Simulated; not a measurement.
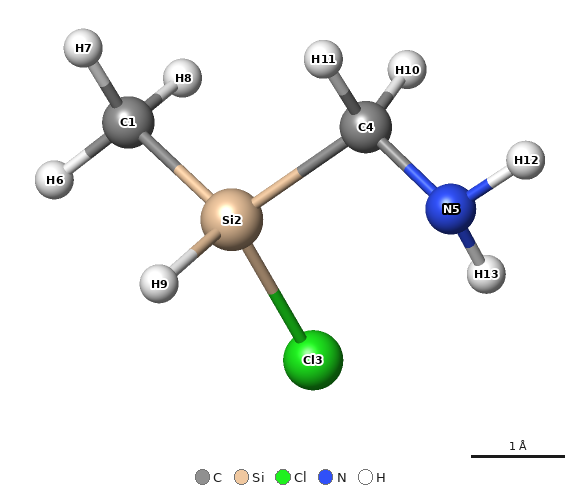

C2H8ClNSi, before the relaxation. Style: ball-and-stick. Shown at a tilt.

The start comes from PBE-D4/def2-SVP.

Theory: RKS PBE0-D4/def2-TZVP.

Input file:
```yaml
crystal:
  periodic: [false, false, false]
  atoms:
    - {symbol: C, position_ang: [-1.895311, -0.698004, 0.617398]}
    - {symbol: Si, position_ang: [-0.248499, 0.199822, 0.733564]}
    - {symbol: Cl, position_ang: [1.017989, -0.881105, 2.024071]}
    - {symbol: C, position_ang: [0.648799, 0.273016, -0.932047]}
    - {symbol: N, position_ang: [1.980583, 0.846872, -0.764658]}
    - {symbol: H, position_ang: [-2.370545, -0.784738, 1.614759]}
    - {symbol: H, position_ang: [-2.589852, -0.143353, -0.047754]}
    - {symbol: H, position_ang: [-1.760396, -1.719348, 0.208121]}
    - {symbol: H, position_ang: [-0.409679, 1.568548, 1.329209]}
    - {symbol: H, position_ang: [0.595368, -0.745825, -1.403038]}
    - {symbol: H, position_ang: [0.032327, 0.936341, -1.582733]}
    - {symbol: H, position_ang: [2.490290, 0.856234, -1.656754]}
    - {symbol: H, position_ang: [2.529224, 0.256740, -0.125139]}
basis:
  gaussian: {orbitals: def2-TZVP}
hamiltonian: {xc: pbe0, dispersion: d4}
relax: {f_tol: 0.005, max_steps: 150}
```

Run as
```bash
dft run in.yaml --threads 4 --pin off --events-out ev --progress --plain --max-ram 10444MiB
```

Where does the relaxation end?

Answer. H13 moves most after the best rigid fit: 0.051 Å. Largest moves by element: H 0.051 Å, Cl 0.039 Å, N 0.023 Å, C 0.023 Å, Si 0.022 Å. Some distances before and after: Si2–Cl3 2.107 → 2.075 Å, C4–H10 1.124 → 1.103 Å, Si2–C4 1.893 → 1.873 Å, C1–Si2 1.879 → 1.859 Å. After 6 geometry steps the energy has fallen by 5.63 kJ/mol. The largest force component goes from 0.56 to 0.0025 eV/Å.

Step by step:

| step | E − E(0), kJ/mol | largest force component, eV/Å |
| --- | --- | --- |
| 0 | 0.00 | 0.5579 |
| 1 | -5.02 | 0.2147 |
| 2 | -5.58 | 0.0562 |
| 3 | -5.62 | 0.0199 |
| 4 | -5.63 | 0.0148 |
| 5 | -5.63 | 0.0063 |
| 6 | -5.63 | 0.0025 |

Final geometry:

```xyz
13

C    -1.8815   -0.6875    0.6084
Si   -0.2413    0.1788    0.7341
Cl    0.9825   -0.8971    2.0190
C     0.6377    0.2591   -0.9177
N     1.9623    0.8435   -0.7782
H    -2.3593   -0.7533    1.5880
H    -2.5503   -0.1377   -0.0601
H    -1.7599   -1.7003    0.2183
H    -0.3835    1.5299    1.3288
H     0.6125   -0.7423   -1.3795
H     0.0241    0.9079   -1.5562
H     2.4543    0.8570   -1.6621
H     2.5229    0.3073   -0.1278
```

After the run, drawn alike:

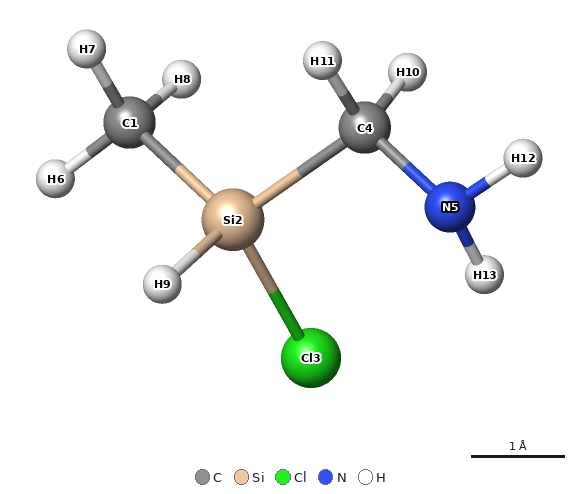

The PBE0-D4/def2-TZVP relaxation behind this (13 atoms in its input) took 26 s (wall time) on 4 threads of Arm Neoverse V2. The host was shared, and the program was a development build.
